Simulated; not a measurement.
SnH2Cl2: several calculations on one system

Part 1: Relaxation

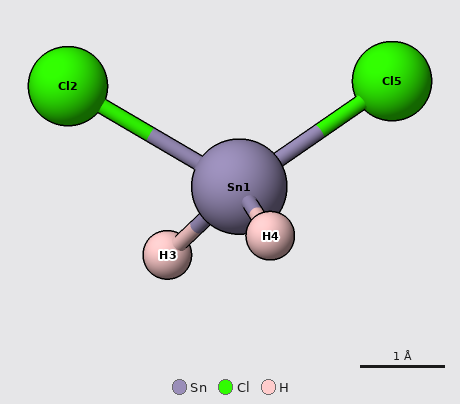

Starting structure of SnH₂Cl₂. The picture is a ball-and-stick view, seen from a free direction.

The run was meant to prepare an end point of a later path (reaction) calculation, from a guessed geometry; whether the relaxed structure still is that end point isn't judged here.

Computed with an electronic-structure code, RKS B3LYP/def2-SVP.

The input:
```yaml
crystal:
  periodic: [false, false, false]
  atoms:
    - { symbol: Sn, position_ang: [0.230001, 0.045896, -0.013541] }
    - { symbol: Cl, position_ang: [1.034449, -0.014682, 2.235854] }
    - { symbol: H, position_ang: [1.929677, -0.080624, -0.220339] }
    - { symbol: H, position_ang: [-0.749467, 1.407566, -0.351473] }
    - { symbol: Cl, position_ang: [-0.96766, -1.904956, -0.605201] }
basis:
  gaussian: { orbitals: def2-SVP }
hamiltonian:
  xc: b3lyp
relax:
  f_tol: 0.03
  max_steps: 50
```

Launched with:
```bash
dft run input.yaml --threads 1 --pin off --max-ram 2048MiB --backend cpu --events-out ev --progress --plain --runs-dir out
```

Predict the outcome.

The largest move after the best rigid fit is that of H3, 0.46 Å. Largest moves by element: H 0.46 Å, Cl 0.37 Å, Sn 0.16 Å. Some distances before and after: Sn1–Cl2 2.390 → 2.363 Å, Sn1–H3 1.717 → 1.710 Å. Among the angles between lasting bonds that change: Cl2–Sn1–H3 77.2° → 107.7°, H3–Sn1–H4 127.0° → 118.2°, Cl2–Sn1–H4 113.5° → 107.7°. The energy falls by 0.501 eV in 5 geometry steps. Largest force component: 1.2 eV/Å at the start, 0.00049 eV/Å at the end. The run took 8.3 s on 1 thread of AMD EPYC 9R45 96-Core Processor (Zen 5) (shared host), peak memory 0.17 GiB.

Step by step:

| step | E − E(0), eV | largest force component, eV/Å |
| --- | --- | --- |
| 0 | 0.0000 | 1.1663 |
| 1 | -0.3388 | 0.5720 |
| 2 | -0.4850 | 0.2508 |
| 3 | -0.5001 | 0.0767 |
| 4 | -0.5004 | 0.0336 |
| 5 | -0.5006 | 0.0005 |

Final geometry:

```xyz
5

Sn    0.3608    0.0387    0.0791
Cl    0.7081   -0.0225    2.4154
H     1.8910   -0.0689   -0.6761
H    -0.6166    1.3989   -0.2648
Cl   -0.8663   -1.8930   -0.5083
```

The end point in the same view:

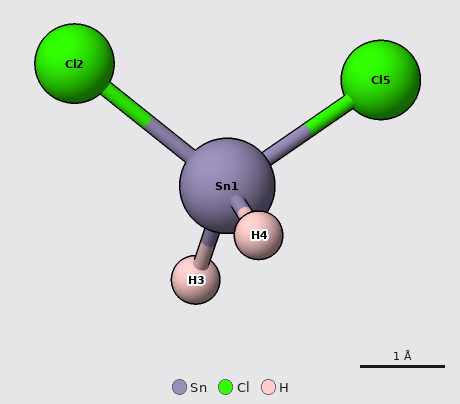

Part 2: Relaxation

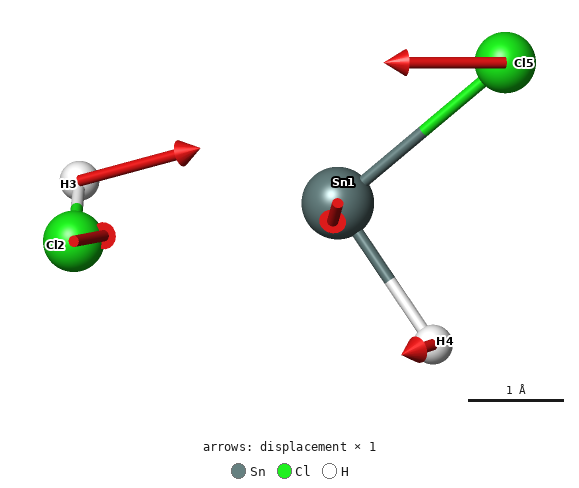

This is a relaxation of SnH₂Cl₂. The starting structure is drawn; red arrows show the displacements, at their true length. The two geometries are superimposed by the best rigid fit.

The picture is a ball-and-stick view, seen at a tilt.

The run was meant to prepare an end point of a later path (reaction) calculation, from a guessed geometry; whether the relaxed structure still is that end point isn't judged here.

All numbers below come from an electronic-structure code, RKS B3LYP/def2-SVP. Settings: no spin polarisation; force threshold 0.03 eV/Å; at most 50 steps.

Describe the change and its energy.

After 29 accepted moves (36 points after the start) the energy has fallen by 7.59 kcal/mol. The largest force component goes from 1.1 to 0.028 eV/Å. The line search rejected the trial steps at points 1, 8, 13, 16, 20, 25, 32 of the run, counted from 0. The forces were under the threshold at step 14 (counted from 0), but the run went on from there. The largest move after the best rigid fit is that of H3, 1.49 Å. By element the largest moves are H 1.49 Å, Cl 1.33 Å, Sn 0.64 Å. Among the contacts that change: Sn1–Cl2 3.609 → 3.012 Å, Sn1–Cl5 2.414 → 2.493 Å, Cl2–H3 1.334 → 1.323 Å, Sn1–H4 1.800 → 1.795 Å.

Limits of the set-up: the start holds two separate molecules, 2.9 Å apart at their closest, whose relative position is a soft coordinate and is computed without a dispersion correction.

Part 3: Path

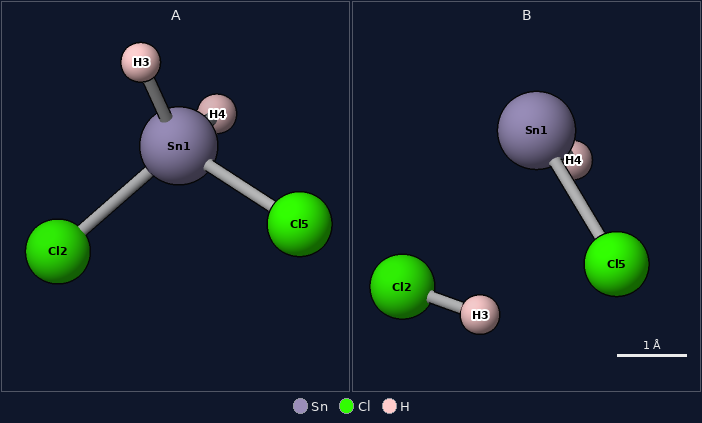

The two relaxed end points of a path for SnH$_{2}$Cl$_{2}$. Style: ball-and-stick. Shown at a tilt.

Theory: RKS B3LYP/def2-SVP.

Run with 5 movable images; climbing image; force threshold 0.05 eV/Å; iteration limit 60.

Start:
```xyz
5

Sn    0.3607    0.0386    0.0790
Cl    0.7095   -0.0215    2.4151
H     1.8905   -0.0702   -0.6771
H    -0.6161    1.3991   -0.2651
Cl   -0.8676   -1.8929   -0.5066
```

End:
```xyz
5

Sn    0.3486    0.7954   -0.9728
Cl    1.5519   -0.0313    1.6618
H     0.9009   -1.0428    1.1116
H    -1.0814    1.3447   -0.0378
Cl   -0.2431   -1.6128   -0.7174
```

Question: What barrier does the band find between them, and by what path?

Answer: Forward barrier 40.9 kcal/mol, backward barrier 28.1 kcal/mol, with image 2 at the top; the reaction energy is +12.7 kcal/mol. A hydrogen atom shifts from one atom to another. Breaking: Sn1–H3 (1.71 → 1.79 at the top → 2.83 Å). Forming: Cl2–H3 (3.31 → 1.81 at the top → 1.32 Å). The band converged in 14 iterations. The largest component of the band force went from 3.5 to 0.028 eV/Å. The climbing image converged on the top of the path. Its vibrational analysis gives one imaginary mode (985i cm⁻¹), as a transition state must have.

Energies of the converged images:

| image | path (Å) | E (kcal/mol) |
| --- | --- | --- |
| 0 | 0.00 | 0.0 |
| 1 | 0.71 | 13.3 |
| 2 | 1.42 | 40.9 |
| 3 | 2.27 | 19.1 |
| 4 | 3.12 | 16.2 |
| 5 | 3.97 | 15.1 |
| 6 | 4.83 | 12.7 |

The geometry at the top of the path:

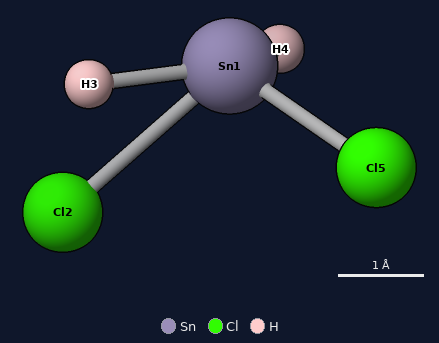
